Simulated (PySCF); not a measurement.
# TMS (C4H12Si): NMR shifts in solvents, part 2 of 2

PySCF 2.14.0. Atoms count from 0.

## (8) Nuclear shieldings: wB97X/pcSseg-1 in dimethylsulfoxide

The job: settings as JSON, then the geometry in Å.

```
{"job": {"kind": "nmr", "xc": "wB97X", "basis": "pcSseg-1", "solvent": "dimethylsulfoxide", "pop": false}, "charge": 0, "multiplicity": 1}
C     -0.406572    -1.213421    -1.419378
Si    -0.001168    -0.000673    -0.001754
C      0.008130     1.785545    -0.675355
C     -1.319794    -0.154927     1.370252
C      1.716091    -0.415535     0.721562
H     -1.379676    -1.003559    -1.853159
H     -0.418731    -2.241638    -1.070248
H      0.327027    -1.147965    -2.217335
H      0.242457     2.501867     0.106393
H     -0.958122     2.057909    -1.089187
H      0.746490     1.907664    -1.462097
H     -2.312057     0.075313     0.994143
H     -1.350945    -1.160472     1.779082
H     -1.116988     0.525824     2.191677
H      1.746276    -1.426357     1.117085
H      2.493128    -0.336762    -0.032799
H      1.977455     0.259220     1.531210
```

Method: GIAO wB97X/pcSseg-1 NMR shielding, non-relativistic, IEF-PCM dimethylsulfoxide.

Log:

```text
coarse grid: 13408 points
cycle   1  E = -449.0455410158  dE =  1.787e-01  |g| = 3.252e-01  |ddm| = 3.332e+00
cycle   2  E = -449.0669461436  dE = -2.141e-02  |g| = 1.841e-01  |ddm| = 3.969e-01
cycle   3  E = -449.0750557067  dE = -8.110e-03  |g| = 2.328e-02  |ddm| = 1.396e-01
cycle   4  E = -449.0752556929  dE = -2.000e-04  |g| = 1.597e-03  |ddm| = 4.821e-02
cycle   5  E = -449.0752570109  dE = -1.318e-06  |g| = 4.232e-04  |ddm| = 6.218e-03
final grid: 121224 points
cycle   6  E = -449.1118138207  dE = -1.122e-04  |g| = 3.175e-03  |ddm| = 2.637e-02
cycle   7  E = -449.1118162092  dE = -2.388e-06  |g| = 1.096e-03  |ddm| = 4.046e-03
cycle   8  E = -449.1118164366  dE = -2.274e-07  |g| = 3.857e-04  |ddm| = 1.154e-03
cycle   9  E = -449.1118164821  dE = -4.554e-08  |g| = 9.065e-05  |ddm| = 5.727e-04
cycle  10  E = -449.1118164848  dE = -2.704e-09  |g| = 1.853e-05  |ddm| = 1.472e-04
cycle  11  E = -449.1118164850  dE = -2.075e-10  |g| = 5.709e-06  |ddm| = 6.746e-05
converged SCF energy = -449.1118164850

GIAO shielding tensors (ppm)
atom      isotropic    diamagn.    paramagn.     s11        s22        s33       span
  0 C      190.541     255.163     -64.622    187.725    187.797    196.101      8.376
  1 Si     356.898     880.091    -523.193    356.598    356.868    357.228      0.631
  2 C      190.504     255.176     -64.672    187.657    187.762    196.092      8.434
  3 C      190.505     255.159     -64.654    187.675    187.731    196.109      8.434
  4 C      190.506     255.171     -64.665    187.649    187.759    196.108      8.459
  5 H       31.782      31.802      -0.020     27.414     29.137     38.795     11.381
  6 H       31.779      31.798      -0.019     27.409     29.130     38.800     11.391
  7 H       31.782      31.806      -0.024     27.416     29.139     38.790     11.374
  8 H       31.786      31.824      -0.037     27.422     29.145     38.793     11.371
  9 H       31.784      31.814      -0.029     27.422     29.135     38.795     11.372
 10 H       31.787      31.819      -0.032     27.423     29.142     38.796     11.373
 11 H       31.786      31.812      -0.025     27.420     29.134     38.805     11.385
 12 H       31.783      31.808      -0.026     27.418     29.132     38.798     11.381
 13 H       31.784      31.822      -0.037     27.424     29.147     38.782     11.358
 14 H       31.785      31.817      -0.032     27.424     29.134     38.797     11.373
 15 H       31.786      31.817      -0.030     27.420     29.138     38.801     11.382
 16 H       31.788      31.828      -0.040     27.425     29.148     38.790     11.365
```

Run time: 15 s. Hardware: 1 thread, shared host.

In short: δ C0 0.0, Si1 0.0, H5 0.00 ppm (means over like atoms).

## (9) NMR shieldings: X3LYP/pcSseg-1 in dimethylsulfoxide

Same as in step 8 but for these lines:

```diff
@@ -1,2 +1,2 @@
-{"job": {"kind": "nmr", "xc": "wB97X", "basis": "pcSseg-1", "solvent": "dimethylsulfoxide", "pop": false}, "charge": 0, "multiplicity": 1}
+{"job": {"kind": "nmr", "xc": "X3LYP", "basis": "pcSseg-1", "solvent": "dimethylsulfoxide", "pop": false}, "charge": 0, "multiplicity": 1}
 C     -0.406572    -1.213421    -1.419378
```

With the program's defaults for keys left out, this is: GIAO X3LYP/pcSseg-1 NMR shielding, non-relativistic, IEF-PCM dimethylsulfoxide.

Log:

```text
coarse grid: 13408 points
cycle   1  E = -448.9071289597  dE =  1.073e-02  |g| = 6.470e-01  |ddm| = 3.440e+00
cycle   2  E = -448.8749289390  dE =  3.220e-02  |g| = 7.284e-01  |ddm| = 1.067e+00
cycle   3  E = -449.0141649240  dE = -1.392e-01  |g| = 1.036e-02  |ddm| = 5.942e-01
cycle   4  E = -449.0141919434  dE = -2.702e-05  |g| = 6.064e-03  |ddm| = 2.300e-02
cycle   5  E = -449.0142020815  dE = -1.014e-05  |g| = 3.000e-04  |ddm| = 8.063e-03
cycle   6  E = -449.0142020982  dE = -1.670e-08  |g| = 7.115e-05  |ddm| = 4.524e-04
final grid: 121224 points
cycle   7  E = -449.0504009525  dE = -2.556e-05  |g| = 6.872e-03  |ddm| = 1.743e-02
cycle   8  E = -449.0503971866  dE =  3.766e-06  |g| = 7.877e-03  |ddm| = 1.188e-02
cycle   9  E = -449.0504130239  dE = -1.584e-05  |g| = 2.443e-04  |ddm| = 6.166e-03
cycle  10  E = -449.0504130317  dE = -7.751e-09  |g| = 6.495e-05  |ddm| = 2.761e-04
cycle  11  E = -449.0504130326  dE = -9.136e-10  |g| = 1.396e-05  |ddm| = 9.565e-05
converged SCF energy = -449.0504130326

GIAO shielding tensors (ppm)
atom      isotropic    diamagn.    paramagn.     s11        s22        s33       span
  0 C      183.113     253.355     -70.241    179.672    179.758    189.911     10.239
  1 Si     335.021     880.442    -545.421    334.704    334.998    335.361      0.657
  2 C      183.078     253.369     -70.291    179.608    179.720    189.907     10.299
  3 C      183.081     253.354     -70.273    179.636    179.683    189.924     10.288
  4 C      183.081     253.362     -70.281    179.600    179.721    189.923     10.323
  5 H       31.787      31.700       0.088     27.680     29.287     38.395     10.715
  6 H       31.785      31.697       0.089     27.676     29.280     38.400     10.724
  7 H       31.788      31.704       0.084     27.683     29.290     38.391     10.708
  8 H       31.792      31.721       0.071     27.688     29.295     38.394     10.706
  9 H       31.790      31.711       0.078     27.689     29.285     38.395     10.706
 10 H       31.793      31.717       0.076     27.690     29.292     38.397     10.707
 11 H       31.792      31.709       0.082     27.686     29.285     38.405     10.719
 12 H       31.789      31.707       0.081     27.684     29.282     38.399     10.715
 13 H       31.790      31.718       0.071     27.690     29.296     38.383     10.693
 14 H       31.791      31.715       0.076     27.691     29.284     38.398     10.707
 15 H       31.792      31.714       0.077     27.687     29.288     38.401     10.714
 16 H       31.793      31.724       0.069     27.691     29.297     38.391     10.700
```

It took 12 s on 1 thread, shared host.

This run: δ C0 0.0, Si1 0.0, H5 0.00 ppm (means over like atoms).

## (10) Nuclear shieldings: PW91/pcSseg-1 in dimethylsulfoxide

Same as in step 9 but for these lines:

```diff
@@ -1,2 +1,2 @@
-{"job": {"kind": "nmr", "xc": "X3LYP", "basis": "pcSseg-1", "solvent": "dimethylsulfoxide", "pop": false}, "charge": 0, "multiplicity": 1}
+{"job": {"kind": "nmr", "xc": "PW91", "basis": "pcSseg-1", "solvent": "dimethylsulfoxide", "pop": false}, "charge": 0, "multiplicity": 1}
 C     -0.406572    -1.213421    -1.419378
```

With the program's defaults for keys left out, this is: GIAO PW91/pcSseg-1 NMR shielding, non-relativistic, IEF-PCM dimethylsulfoxide.

Log:

```text
coarse grid: 13408 points
cycle   1  E = -448.8273189615  dE = -2.057e-02  |g| = 8.462e-01  |ddm| = 3.518e+00
cycle   2  E = -448.5983825517  dE =  2.289e-01  |g| = 1.221e+00  |ddm| = 1.836e+00
cycle   3  E = -449.0144830897  dE = -4.161e-01  |g| = 2.627e-02  |ddm| = 1.198e+00
cycle   4  E = -449.0146327413  dE = -1.497e-04  |g| = 1.454e-02  |ddm| = 4.867e-02
cycle   5  E = -449.0146966806  dE = -6.394e-05  |g| = 9.757e-04  |ddm| = 1.980e-02
cycle   6  E = -449.0146967304  dE = -4.984e-08  |g| = 2.889e-04  |ddm| = 6.384e-04
final grid: 121224 points
cycle   7  E = -449.0558855684  dE = -3.061e-05  |g| = 1.153e-02  |ddm| = 2.727e-02
cycle   8  E = -449.0558436000  dE =  4.197e-05  |g| = 1.716e-02  |ddm| = 2.329e-02
cycle   9  E = -449.0559195968  dE = -7.600e-05  |g| = 4.096e-04  |ddm| = 1.410e-02
cycle  10  E = -449.0559196191  dE = -2.228e-08  |g| = 1.039e-04  |ddm| = 4.623e-04
cycle  11  E = -449.0559196220  dE = -2.863e-09  |g| = 2.644e-05  |ddm| = 1.655e-04
cycle  12  E = -449.0559196221  dE = -1.651e-10  |g| = 1.150e-05  |ddm| = 3.286e-05
converged SCF energy = -449.0559196221

GIAO shielding tensors (ppm)
atom      isotropic    diamagn.    paramagn.     s11        s22        s33       span
  0 C      182.423     253.506     -71.084    178.734    178.821    189.712     10.978
  1 Si     327.607     881.844    -554.236    327.282    327.589    327.951      0.670
  2 C      182.388     253.518     -71.130    178.670    178.785    189.708     11.037
  3 C      182.393     253.503     -71.111    178.701    178.751    189.726     11.025
  4 C      182.392     253.511     -71.119    178.663    178.789    189.725     11.062
  5 H       31.626      31.548       0.078     27.556     29.138     38.183     10.627
  6 H       31.624      31.545       0.079     27.551     29.131     38.188     10.637
  7 H       31.626      31.551       0.074     27.558     29.141     38.178     10.620
  8 H       31.630      31.568       0.062     27.563     29.146     38.182     10.619
  9 H       31.628      31.559       0.069     27.564     29.137     38.183     10.618
 10 H       31.631      31.564       0.067     27.566     29.143     38.185     10.619
 11 H       31.630      31.557       0.073     27.561     29.136     38.193     10.632
 12 H       31.627      31.555       0.072     27.560     29.134     38.188     10.628
 13 H       31.628      31.565       0.063     27.565     29.148     38.171     10.605
 14 H       31.629      31.562       0.067     27.566     29.136     38.186     10.620
 15 H       31.630      31.562       0.068     27.562     29.139     38.189     10.627
 16 H       31.631      31.571       0.061     27.567     29.148     38.179     10.613
```

It took 10 s on 1 thread, shared host.

This run: δ C0 0.0, Si1 0.0, H5 0.00 ppm (means over like atoms).

## (11) NMR shieldings: HF/pcSseg-1 in methanol

Same as in step 10 but for these lines:

```diff
@@ -1,2 +1,2 @@
-{"job": {"kind": "nmr", "xc": "PW91", "basis": "pcSseg-1", "solvent": "dimethylsulfoxide", "pop": false}, "charge": 0, "multiplicity": 1}
+{"job": {"kind": "nmr", "xc": "HF", "basis": "pcSseg-1", "solvent": "methanol", "pop": false}, "charge": 0, "multiplicity": 1}
 C     -0.406572    -1.213421    -1.419378
```

Level: GIAO HF/pcSseg-1 NMR shielding, non-relativistic, IEF-PCM methanol.

Log:

```text
final grid: 121224 points
cycle   1  E = -447.3438112554  dE =  3.438e-01  |g| = 3.427e-01  |ddm| = 3.248e+00
cycle   2  E = -447.3875674245  dE = -4.376e-02  |g| = 8.515e-02  |ddm| = 4.409e-01
cycle   3  E = -447.3909770112  dE = -3.410e-03  |g| = 1.334e-02  |ddm| = 1.595e-01
cycle   4  E = -447.3910369374  dE = -5.993e-05  |g| = 3.090e-03  |ddm| = 1.898e-02
cycle   5  E = -447.3910418680  dE = -4.931e-06  |g| = 7.636e-04  |ddm| = 6.619e-03
cycle   6  E = -447.3910421568  dE = -2.889e-07  |g| = 2.058e-04  |ddm| = 1.365e-03
cycle   7  E = -447.3910421828  dE = -2.599e-08  |g| = 2.520e-05  |ddm| = 5.257e-04
cycle   8  E = -447.3910421833  dE = -4.366e-10  |g| = 5.079e-06  |ddm| = 6.771e-05
converged SCF energy = -447.3910421833

GIAO shielding tensors (ppm)
atom      isotropic    diamagn.    paramagn.     s11        s22        s33       span
  0 C      194.275     255.051     -60.776    192.196    192.268    198.360      6.164
  1 Si     393.131     876.440    -483.309    392.840    393.095    393.459      0.619
  2 C      194.243     255.066     -60.824    192.140    192.231    198.356      6.216
  3 C      194.242     255.051     -60.809    192.156    192.201    198.370      6.214
  4 C      194.243     255.061     -60.818    192.130    192.228    198.370      6.240
  5 H       32.130      32.113       0.017     27.563     29.372     39.455     11.892
  6 H       32.127      32.109       0.019     27.558     29.364     39.460     11.902
  7 H       32.130      32.117       0.013     27.566     29.374     39.450     11.884
  8 H       32.135      32.135       0.000     27.571     29.380     39.453     11.882
  9 H       32.132      32.124       0.008     27.572     29.370     39.456     11.884
 10 H       32.136      32.130       0.005     27.573     29.377     39.457     11.884
 11 H       32.135      32.123       0.012     27.570     29.370     39.465     11.895
 12 H       32.131      32.120       0.011     27.567     29.366     39.459     11.892
 13 H       32.133      32.133       0.000     27.574     29.382     39.442     11.869
 14 H       32.133      32.128       0.005     27.573     29.368     39.458     11.885
 15 H       32.135      32.128       0.007     27.570     29.374     39.461     11.891
 16 H       32.136      32.138      -0.002     27.575     29.383     39.450     11.875
```

Run time: 6 s. Hardware: 1 thread, shared host.

In short: δ C0 0.0, Si1 0.0, H5 0.00 ppm (means over like atoms).

## (12) NMR shieldings: LDA/pcSseg-1 in methanol

Same as in step 11 but for these lines:

```diff
@@ -1,2 +1,2 @@
-{"job": {"kind": "nmr", "xc": "HF", "basis": "pcSseg-1", "solvent": "methanol", "pop": false}, "charge": 0, "multiplicity": 1}
+{"job": {"kind": "nmr", "xc": "LDA", "basis": "pcSseg-1", "solvent": "methanol", "pop": false}, "charge": 0, "multiplicity": 1}
 C     -0.406572    -1.213421    -1.419378
```

Method: GIAO LDA/pcSseg-1 NMR shielding, non-relativistic, IEF-PCM methanol.

Log:

```text
coarse grid: 13408 points
cycle   1  E = -446.2153457207  dE = -1.657e-02  |g| = 8.771e-01  |ddm| = 3.517e+00
cycle   2  E = -445.9537880842  dE =  2.616e-01  |g| = 1.291e+00  |ddm| = 1.818e+00
cycle   3  E = -446.4128546813  dE = -4.591e-01  |g| = 2.877e-02  |ddm| = 1.198e+00
cycle   4  E = -446.4130762115  dE = -2.215e-04  |g| = 1.051e-02  |ddm| = 4.417e-02
cycle   5  E = -446.4131042540  dE = -2.804e-05  |g| = 1.104e-03  |ddm| = 1.432e-02
cycle   6  E = -446.4131045930  dE = -3.391e-07  |g| = 2.474e-04  |ddm| = 1.598e-03
final grid: 121224 points
cycle   7  E = -446.4561369370  dE = -3.216e-05  |g| = 5.593e-03  |ddm| = 2.070e-02
cycle   8  E = -446.4561262253  dE =  1.071e-05  |g| = 8.558e-03  |ddm| = 1.117e-02
cycle   9  E = -446.4561449480  dE = -1.872e-05  |g| = 2.867e-04  |ddm| = 6.805e-03
cycle  10  E = -446.4561449627  dE = -1.465e-08  |g| = 8.861e-05  |ddm| = 3.822e-04
cycle  11  E = -446.4561449645  dE = -1.884e-09  |g| = 2.309e-05  |ddm| = 1.205e-04
cycle  12  E = -446.4561449647  dE = -1.181e-10  |g| = 9.231e-06  |ddm| = 2.577e-05
converged SCF energy = -446.4561449647

GIAO shielding tensors (ppm)
atom      isotropic    diamagn.    paramagn.     s11        s22        s33       span
  0 C      184.356     254.579     -70.223    179.993    180.083    192.992     12.999
  1 Si     314.010     882.090    -568.080    313.663    313.994    314.373      0.710
  2 C      184.313     254.589     -70.276    179.916    180.042    192.981     13.065
  3 C      184.320     254.575     -70.255    179.950    180.007    193.003     13.053
  4 C      184.319     254.585     -70.266    179.911    180.044    193.002     13.091
  5 H       31.239      31.117       0.122     26.957     28.656     38.104     11.147
  6 H       31.237      31.113       0.124     26.952     28.649     38.110     11.158
  7 H       31.239      31.120       0.119     26.959     28.658     38.100     11.140
  8 H       31.244      31.137       0.107     26.965     28.664     38.103     11.138
  9 H       31.241      31.128       0.114     26.966     28.654     38.104     11.138
 10 H       31.245      31.133       0.112     26.967     28.661     38.106     11.139
 11 H       31.243      31.126       0.118     26.962     28.653     38.115     11.153
 12 H       31.241      31.124       0.117     26.962     28.652     38.109     11.147
 13 H       31.241      31.134       0.107     26.968     28.665     38.091     11.124
 14 H       31.243      31.131       0.112     26.968     28.653     38.107     11.139
 15 H       31.243      31.131       0.113     26.963     28.657     38.110     11.147
 16 H       31.245      31.140       0.105     26.969     28.666     38.100     11.132
```

It took 7.2 s on 1 thread, shared host.

This run: δ C0 0.0, Si1 0.0, H5 0.00 ppm (means over like atoms).

## (13) Nuclear shieldings: PBE/pcSseg-1 in methanol

Same as in step 12 but for these lines:

```diff
@@ -1,2 +1,2 @@
-{"job": {"kind": "nmr", "xc": "LDA", "basis": "pcSseg-1", "solvent": "methanol", "pop": false}, "charge": 0, "multiplicity": 1}
+{"job": {"kind": "nmr", "xc": "PBE", "basis": "pcSseg-1", "solvent": "methanol", "pop": false}, "charge": 0, "multiplicity": 1}
 C     -0.406572    -1.213421    -1.419378
```

Method: GIAO PBE/pcSseg-1 NMR shielding, non-relativistic, IEF-PCM methanol.

Log:

```text
coarse grid: 13408 points
cycle   1  E = -448.5434825269  dE = -2.444e-02  |g| = 8.375e-01  |ddm| = 3.514e+00
cycle   2  E = -448.3263777361  dE =  2.171e-01  |g| = 1.201e+00  |ddm| = 1.757e+00
cycle   3  E = -448.7260396108  dE = -3.997e-01  |g| = 2.534e-02  |ddm| = 1.136e+00
cycle   4  E = -448.7261821896  dE = -1.426e-04  |g| = 1.368e-02  |ddm| = 4.656e-02
cycle   5  E = -448.7262378563  dE = -5.567e-05  |g| = 7.547e-04  |ddm| = 1.837e-02
cycle   6  E = -448.7262378884  dE = -3.208e-08  |g| = 2.843e-04  |ddm| = 7.257e-04
final grid: 121224 points
cycle   7  E = -448.7660352678  dE = -1.807e-05  |g| = 1.489e-02  |ddm| = 2.891e-02
cycle   8  E = -448.7659661637  dE =  6.910e-05  |g| = 2.210e-02  |ddm| = 2.975e-02
cycle   9  E = -448.7660918570  dE = -1.257e-04  |g| = 5.702e-04  |ddm| = 1.781e-02
cycle  10  E = -448.7660918895  dE = -3.243e-08  |g| = 1.108e-04  |ddm| = 5.369e-04
cycle  11  E = -448.7660918929  dE = -3.399e-09  |g| = 2.759e-05  |ddm| = 1.765e-04
cycle  12  E = -448.7660918930  dE = -1.770e-10  |g| = 1.250e-05  |ddm| = 3.404e-05
converged SCF energy = -448.7660918930

GIAO shielding tensors (ppm)
atom      isotropic    diamagn.    paramagn.     s11        s22        s33       span
  0 C      183.563     253.783     -70.220    179.902    179.989    190.799     10.897
  1 Si     330.296     881.688    -551.393    329.970    330.277    330.639      0.669
  2 C      183.529     253.794     -70.265    179.838    179.953    190.795     10.956
  3 C      183.534     253.780     -70.246    179.869    179.918    190.814     10.944
  4 C      183.533     253.788     -70.255    179.831    179.956    190.813     10.981
  5 H       31.612      31.553       0.060     27.501     29.108     38.228     10.727
  6 H       31.610      31.550       0.061     27.496     29.102     38.233     10.737
  7 H       31.613      31.557       0.056     27.503     29.111     38.223     10.720
  8 H       31.617      31.573       0.044     27.508     29.116     38.227     10.719
  9 H       31.615      31.564       0.051     27.509     29.107     38.228     10.719
 10 H       31.618      31.569       0.049     27.510     29.114     38.230     10.720
 11 H       31.617      31.562       0.055     27.506     29.106     38.238     10.732
 12 H       31.614      31.560       0.054     27.505     29.104     38.233     10.728
 13 H       31.615      31.570       0.044     27.510     29.118     38.216     10.706
 14 H       31.616      31.567       0.049     27.511     29.106     38.231     10.720
 15 H       31.617      31.567       0.050     27.507     29.110     38.234     10.727
 16 H       31.618      31.576       0.042     27.512     29.119     38.225     10.713
```

It took 13 s on 1 thread, shared host.

Key values: δ C0 0.0, Si1 0.0, H5 0.00 ppm (means over like atoms).

## (14) Side by side: NMR shifts

Isotropic shieldings (ppm), means over like atoms, with basis size and wall time:

```tsv
run	C0	H5	Si1	functions	time
wB97X-D/pcSseg-1 in dimethylsulfoxide	188.0	31.81	350.5	152	15 s
LC-wPBE/pcSseg-1 in dimethylsulfoxide	191.9	31.75	356.6	152	14 s
HSE06/pcSseg-1 in dimethylsulfoxide	187.2	31.69	346.2	152	15 s
revPBE/pcSseg-1 in dimethylsulfoxide	183.6	31.74	336.2	152	10 s
OLYP/pcSseg-1 in dimethylsulfoxide	184.2	31.72	344.3	152	10 s
HCTH407/pcSseg-1 in dimethylsulfoxide	184.5	31.65	343.2	152	10 s
wB97X/pcSseg-1 in dimethylsulfoxide	190.5	31.78	356.9	152	15 s
X3LYP/pcSseg-1 in dimethylsulfoxide	183.1	31.79	335.0	152	12 s
PW91/pcSseg-1 in dimethylsulfoxide	182.4	31.63	327.6	152	10 s
HF/pcSseg-1 in methanol	194.3	32.13	393.1	152	6 s
LDA/pcSseg-1 in methanol	184.3	31.24	314.0	152	7.2 s
PBE/pcSseg-1 in methanol	183.5	31.62	330.3	152	13 s
```

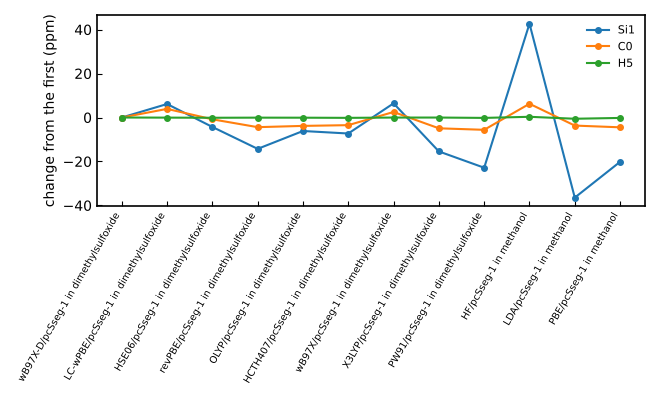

How the tabulated atoms move from run to run.

## (15) Outcome

This closing draws on all 2 parts.

```
                                                                                        quantity                             value
shieldings of C, H, Si (wB97X-D/pcSseg-1, dimethylsulfoxide, a mean where the table joins atoms)  C0 188.0, H5 31.8, Si1 350.5 ppm
                                                                   range of the shielding of Si1                314.0 to 393.1 ppm
```

Across the 12 runs the shielding of Si1 moves most, between 314.0 (LDA/pcSseg-1 in methanol) and 393.1 ppm (HF/pcSseg-1 in methanol).
